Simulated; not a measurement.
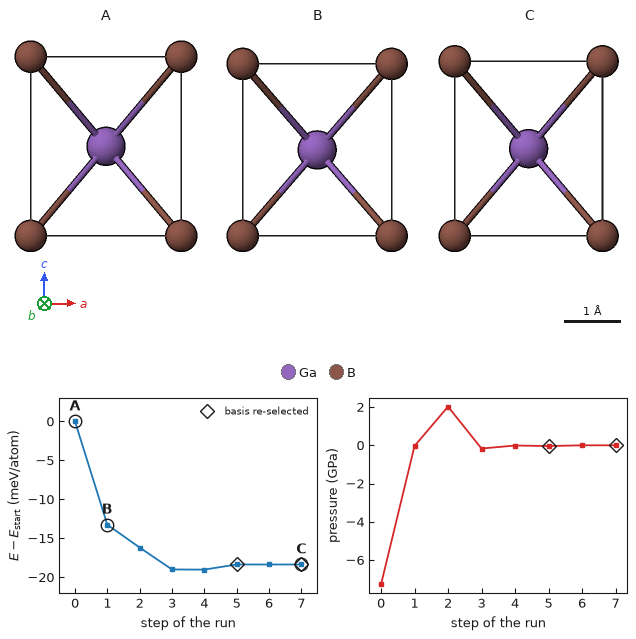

Frames of a relaxation of crystalline GaB (a generated structure, set up in P4/mmm), marked on the history of the run. Style: ball-and-stick. Shown: the cell of the calculation, along the b axis.

The run lets cell and atoms move.

Theory: Kohn-Sham DFT of a periodic cell, PBEsol0, built-in PAW.

Input file:
```yaml
crystal:
  lattice:
    - [2.71824, 0.0, 0.0]
    - [0.0, 2.71824, 0.0]
    - [0.0, 0.0, 3.23621]
  atoms:
    - { symbol: Ga, position: [0.5, 0.5, 0.5] }
    - { symbol: B, position: [0.0, 0.0, 0.0] }
hamiltonian:
  xc: { exchange: pbesol, correlation: pbesol, exx: { coeff: 0.25 } }
  pseudopotentials: { kind: paw }
kpoints:
  mp_grid: { grid: [5, 5, 4] }
scf:
  occupations: { method: fermi_dirac, width: 0.05 }
output:
  forces: true
  stress: true
  eigenvalues: true
relax:
  f_tol: 0.01
  max_steps: 40
  cell: { stress_tol: 0.05 }
```

What happens along the run?

No atom moves by more than 0.005 Å relative to the cell. Cell: a = b 2.718 → 2.669 Å (−1.8 %), c 3.236 → 3.151 Å (−2.6 %). Volume −6.1 %. Near-neighbour distances that change, for instance: B–Ga 2.513 → 2.458 Å. The space group stays P4/mmm (No. 123). After 5 accepted moves (7 points after the start) the energy has fallen by 18.4 meV per atom. All forces vanish by symmetry, so only the cell relaxes. Pressure: −7.27 GPa at the start and 0.00 GPa at the end. The SCF was repeated twice at an unchanged geometry on a basis and grid sized afresh for the cell, which shifted the energy by 0.7 meV per atom at most. Cost: 41 s on 1 × NVIDIA H100 80GB HBM3 with 2 threads of AMD EPYC 7R13 Processor (Zen 3) (shared host), peak memory 1.6 GiB. Energy changes below include the shifts from bases selected anew. From step 0 to 1: volume −6.1 %, energy −13.3 meV per atom. From step 1 to 7: energy −5.1 meV per atom.

```tsv
step	E − E(0), meV/atom	pressure, GPa	volume, Å³/atom	note
0	0.00	-7.27	11.956	
1	-13.25	-0.04	11.225	
2	-16.18	2.02	11.066	
3	-19.00	-0.17	11.238	
4	-19.02	-0.01	11.224	
5	-18.36	-0.04	11.224	same geometry, new basis
6	-18.36	0.00	11.221	
7	-18.36	0.00	11.221	same geometry, new basis
```

Limits of the set-up: the k-point mesh may be coarse for a cell with partly filled bands.
